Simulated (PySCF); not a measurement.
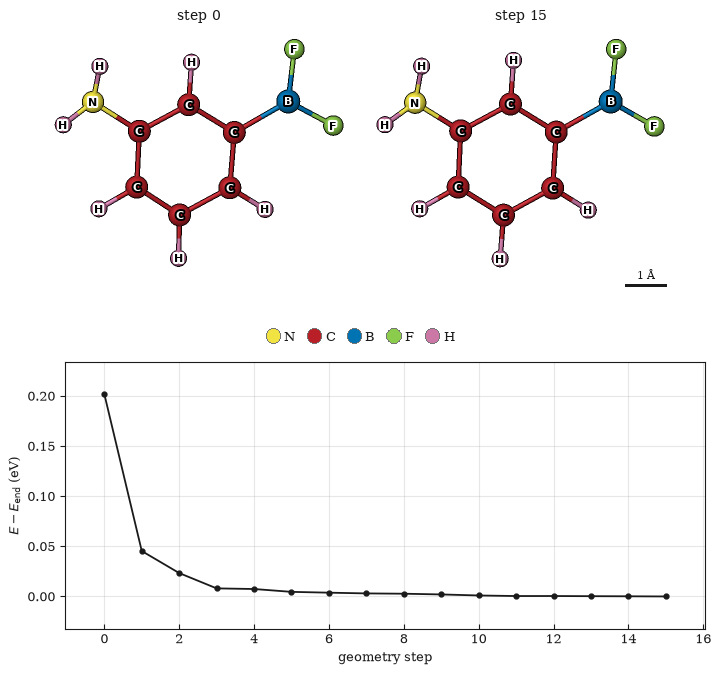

First and last geometry of a relaxation of C6H6BF2N, with the history of the run. The picture is a ball-and-stick view, seen at a tilt.

The start comes from GFN2-xTB. Its atoms were then displaced at random by about 0.01 Å.

All numbers below come from PBE0-D3(BJ)/def2-SVP geometry optimisation, gas phase in PySCF. 

> What do the curves and the structures tell?

It converged. An H atom moves most after the best rigid fit: 0.053 Å. By element the largest moves are H 0.053 Å, C 0.048 Å, F 0.043 Å, N 0.021 Å, B 0.013 Å. Some distances before and after: C–C 1.336 → 1.391 Å, C–N 1.409 → 1.377 Å, C–H 1.064 → 1.094 Å, H–N 0.981 → 1.011 Å. Among the angles between lasting bonds that change: C–C–H 123.2° → 119.2°, H–N–H 117.2° → 113.8°, C–C–H 116.9° → 120.1°. After 15 geometry steps the energy has fallen by 0.202 eV.

| step | E − E(0), eV |
| --- | --- |
| 0 | 0.0000 |
| 1 | -0.1565 |
| 2 | -0.1785 |
| 3 | -0.1938 |
| 4 | -0.1944 |
| 5 | -0.1972 |
| 6 | -0.1980 |
| 7 | -0.1988 |
| 8 | -0.1991 |
| 9 | -0.1998 |
| 10 | -0.2008 |
| 11 | -0.2014 |
| 12 | -0.2014 |
| 13 | -0.2015 |
| 14 | -0.2017 |
| 15 | -0.2018 |

Time and hardware: the PBE0-D3(BJ)/def2-SVP geometry optimisation behind this (16 atoms in its input) took 6.2 min (wall time) on one thread of Arm Neoverse N1, with a peak memory of 0.7 GiB. The host was shared with other jobs.
